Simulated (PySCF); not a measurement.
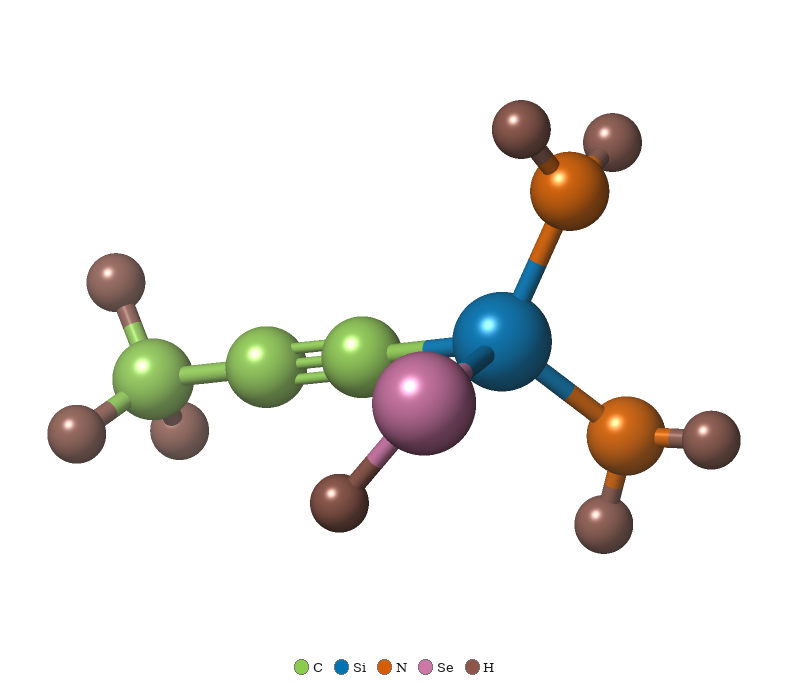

Rendered structure (ball-and-stick style). Multiple sticks mark multiple bonds (one Kekulé form).

The geometry was computed by an optimisation with GFN2-xTB. No frequency run is at hand to confirm it as a minimum.

Give the formula.

C₃H₈N₂SeSi, 15 atoms: 3 carbon, 8 hydrogen, 2 nitrogen, 1 selenium and 1 silicon.

Name some functional groups or characteristic bonds that it holds.

Among them: alkyne, Si–N bond.

What is its SMILES?

CC#C[Si](N)(N)[SeH]

More results for the same structure follow; atom numbers are the same in all pictures, views and colours differ.

**Shape**

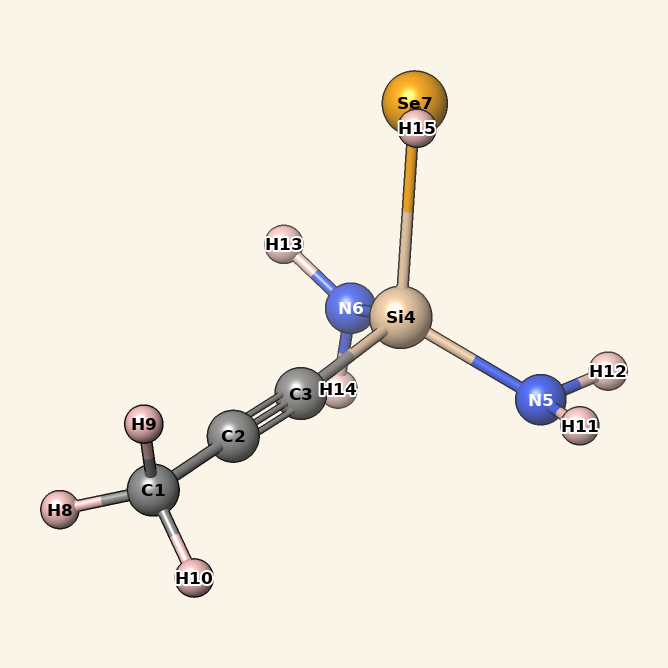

N6 lies behind Si4. The molecule seen a little off the Si4–N6 bond, Si4 in front. Atoms fade into the background with distance from the viewer. No frequency run is at hand to confirm it as a minimum.

What is the torsion angle Se7–Si4–N6–H13? The sign is positive where the front bond must turn clockwise to cover the back bond.

−42°, synclinal (gauche).

**NMR shielding**

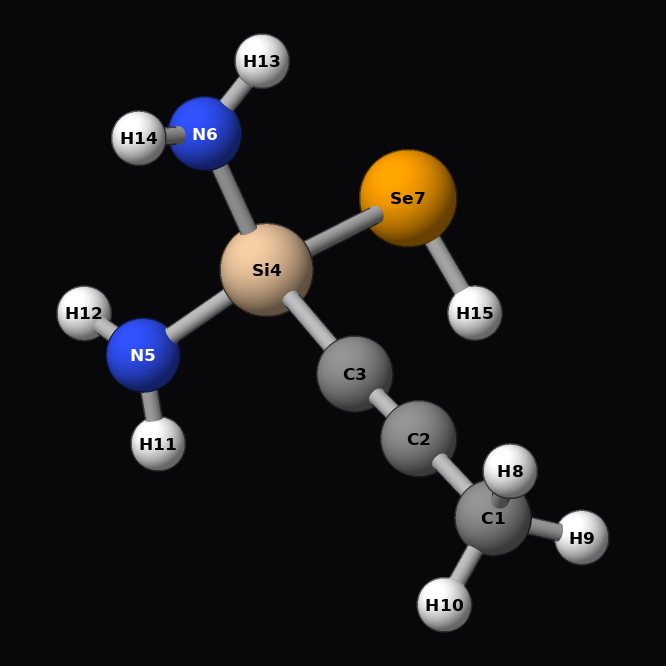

No frequency run is at hand to confirm it as a minimum. Method: GIAO PBE0/pcSseg-1 NMR shielding, non-relativistic, gas phase (PySCF 2.14.0). Principal shieldings σ11 ≤ σ22 ≤ σ33, span Ω = σ33 − σ11, skew κ = 3(σiso − σ22)/Ω.

Which N atom has the most anisotropic shielding?

N6, with a span of 65 ppm.

Give the shielding tensors of the N atoms.

```tsv
atom	σ11	σ22	σ33	σiso	Ω	κ
N5	199.5	220.5	249.5	223.1	50.0	0.16
N6	199.8	246.0	264.3	236.7	64.5	−0.43
```

Shieldings and span in ppm.

**Quadrupole coupling**

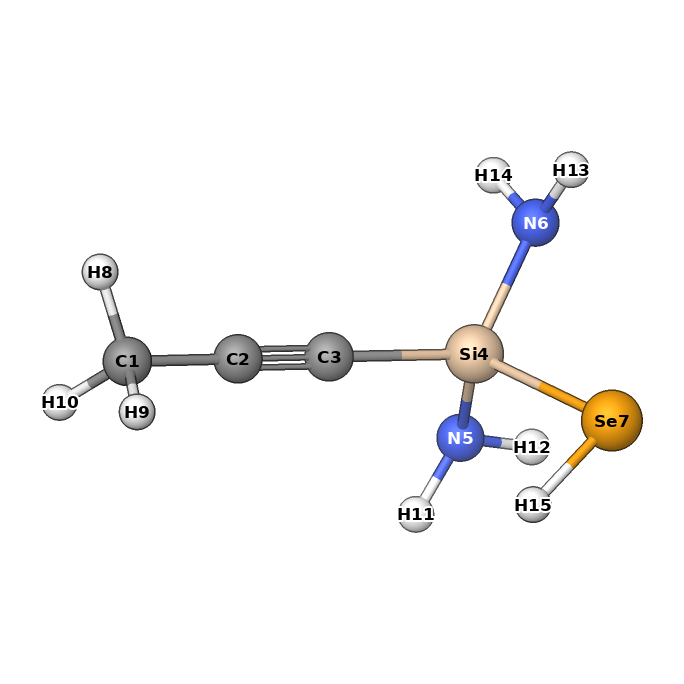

No frequency run is at hand to confirm it as a minimum. Electric field gradients from the ground-state density, PBE0/pcSseg-1 (PySCF 2.14.0), non-relativistic apart from any core potentials.

Give the largest field-gradient component, the quadrupole coupling constant and the asymmetry for 14N at N5 (Q = 20.44 mb), 14N at N6 (Q = 20.44 mb).

| atom | V_zz (a.u.) | e²qQ/h (MHz) | η |
| --- | --- | --- | --- |
| N5 | −0.884 | −4.25 | 0.31 |
| N6 | −0.902 | −4.33 | 0.28 |

**Bond orders**

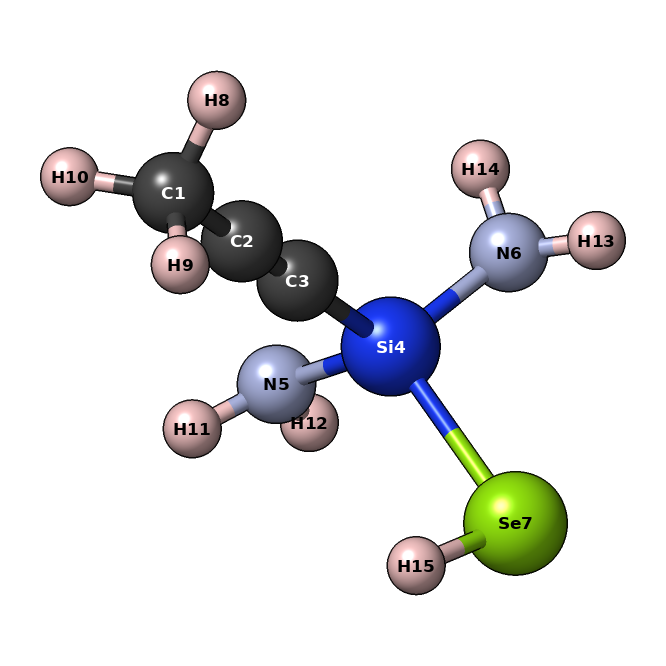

Every bond is drawn as one stick. No frequency run is at hand to confirm it as a minimum. Level of theory: PBE0/pcSseg-1 (PySCF 2.14.0).

List the Mayer bond orders of C1–C2, C1–H8, C1–H9, C1–H10, C2–C3, C3–Si4, Si4–N5, Si4–N6, Si4–Se7, N5–H11, N5–H12, N6–H13, N6–H14, Se7–H15.

```csv
bond,Mayer order,length (Å)
C1–C2,1.17,1.444
C1–H8,0.92,1.090
C1–H9,0.92,1.090
C1–H10,0.92,1.090
C2–C3,2.59,1.205
C3–Si4,0.91,1.849
Si4–N5,1.10,1.720
Si4–N6,1.09,1.716
Si4–Se7,0.85,2.344
N5–H11,0.94,1.006
N5–H12,0.94,1.007
N6–H13,0.94,1.007
N6–H14,0.94,1.006
Se7–H15,0.94,1.432
```

The geometry is semi-empirical. Around Se, Si such bond lengths and angles can be off by a tenth of an ångström or more and by several degrees, and values that hang on the shape move with them.

Timing: the PBE0/pcSseg-1 NMR shielding run behind this (15 atoms in its input) took 56 s on one thread (processor not recorded).
